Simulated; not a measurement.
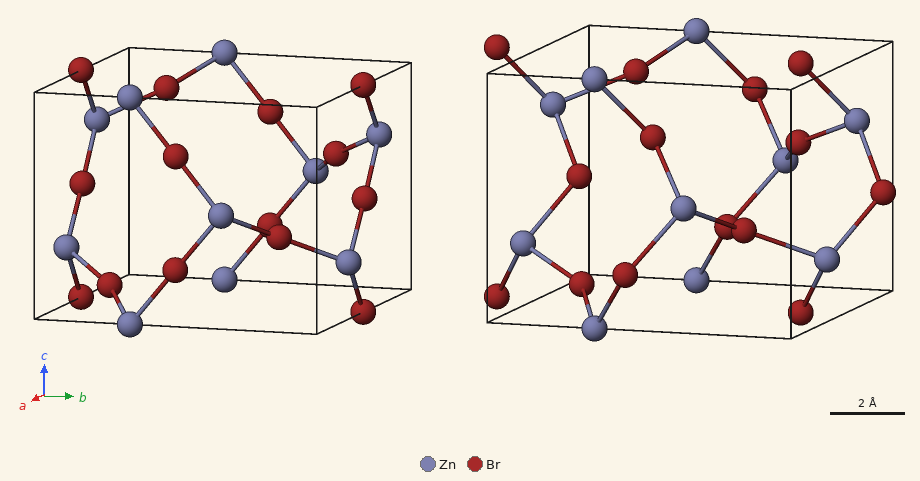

Two geometries of a crystal of ZnBr$_{2}$ (a generated structure, set up in P4_122) (coarse preliminary run), drawn at one scale. One is the start of a relaxation, the other its converged end. A ball-and-stick model of the cell of the calculation, seen slightly off an axis.

The calculation used DFT PBE, scalar-relativistic, plane waves, PAW. Settings: plane-wave cutoff 420 eV; k-point mesh 2 × 2 × 4; occupations gaussian; smearing width 0.1 eV; no spin polarisation; cell and atoms relaxed; force threshold 0.04 eV/Å; at most 70 steps.

Which of the two is the end point?

Answer. The right one is the relaxed one. The energy falls by 1371 meV per atom in 7 accepted moves (8 points after the start). The largest force component goes from 3.4 to 0.0082 eV/Å. The pressure goes from 27.24 to 0.04 GPa. The SCF was repeated once at an unchanged geometry on a basis and grid sized afresh for the cell, which shifted the energy by 2.6 meV per atom at most. The largest moves relative to the cell, 1.16 Å, are those of Br atoms. By element the largest moves are Br 1.16 Å, Zn 0.13 Å. Cell: a = b 8.103 → 8.725 Å (+7.7 %), c 6.256 → 6.869 Å (+9.8 %). Volume +27.3 %. Some distances before and after: Br–Br 3.128 → 4.171 Å, Br–Br 3.035 → 4.063 Å, Br–Zn 2.039 → 2.446 Å, Br–Zn 2.120 → 2.445 Å. Bond angles that change, for instance: Zn–Br–Zn 178.9° → 122.1°, Br–Zn–Br 128.0° → 93.9°, Br–Zn–Br 93.7° → 112.4°. The space group stays P4_122 (No. 91).

Cost: the PBE cell relaxation behind this (12 atoms in its input) needed 3 min (wall time) on one thread of Arm Neoverse V2, with a peak memory of 0.71 GiB. Launch command: `dft run input.yaml --threads 1 --pin off --max-ram 2560MiB --backend cpu --events-out ev --progress --plain --runs-dir out`. The host was shared, so the time is rough. The program was a development build.
